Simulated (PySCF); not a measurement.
CH$_{6}$OSi$_{2}$

Input file:

```
{"job": {"kind": "nmr", "xc": "PBE0", "basis": "pcSseg-1", "pop": false}, "charge": 0, "multiplicity": 1}
O      1.627000    -1.298100    -0.571800
C      1.649300    -0.153000    -0.171200
Si     0.004700     0.724400     0.301500
Si    -1.614400    -1.000000     0.189700
H      2.571600     0.384700    -0.136000
H      0.114800     1.972500    -0.481900
H      0.472700     0.921800     1.693300
H     -0.726100    -2.077600    -0.283800
H     -2.496700    -1.294700     1.285800
H     -2.832000    -0.477400    -0.676100
```

Launched as:

```sh
OMP_NUM_THREADS=1 python probes_run.py task.json out
```

Geometry: GFN2-xTB, MD frame at 250 fs, 400 K.

All numbers below come from PBE0/pcSseg-1, SCF density, gas phase, non-relativistic (PySCF 2.14.0).

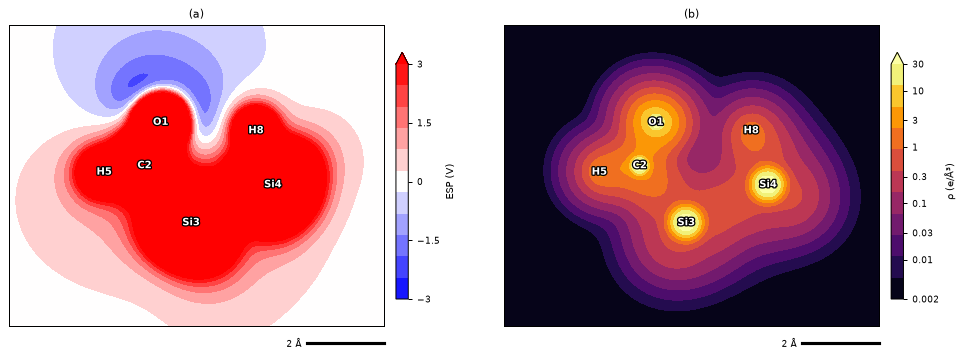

Figure 1. (a) electrostatic potential; (b) total electron density on the plane of atoms O1, C2 and H5.

Q: What does the map show?

A: The section cuts through O, C, Si and H sites. C–O (1.21 Å): ρ at the midpoint is about 3.3 e/Å³. C–Si (1.92 Å): ρ at the midpoint is about 0.91 e/Å³. Si–Si (2.37 Å): ρ at the midpoint is about 0.61 e/Å³. C–H (1.07 Å): ρ at the midpoint is about 2.1 e/Å³. In this plane, outside the dense part of the molecule, the potential is most negative (−2.0 V) near O1.

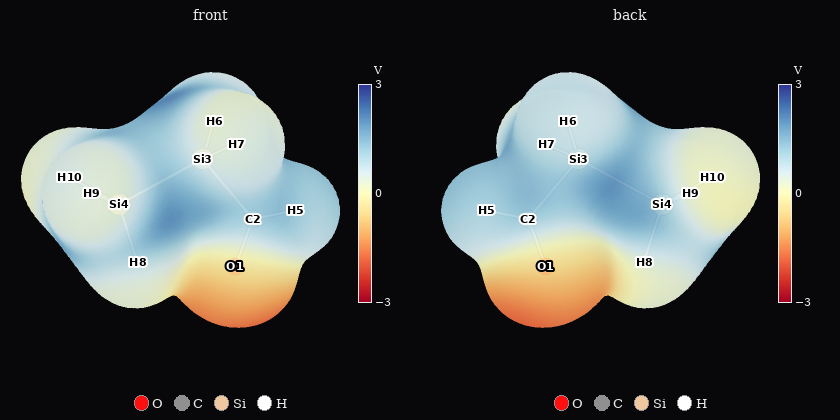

Figure 2. The electrostatic potential painted on the density surface at 0.004 e/bohr³, seen from the front and from behind; the colour scale runs from red (negative) to blue (positive).

Q: Describe the electrostatic potential map.

A: The most negative region (about −1.7 V, or −39 kcal/mol for a unit charge) lies over O1, the most positive (about +2.0 V, or +46 kcal/mol for a unit charge) over Si3 and Si4. O1 is a likely acceptor of a hydrogen bond.

Q: How polar is the molecule by this calculation?

A: Its dipole moment is 1.87 D.

The PBE0/pcSseg-1 NMR shielding run behind this (10 atoms in its input) took 11 s of wall time on one thread of Intel Xeon Platinum 8375C, with a peak memory of 0.5 GiB. The host was shared, so the time is rough.
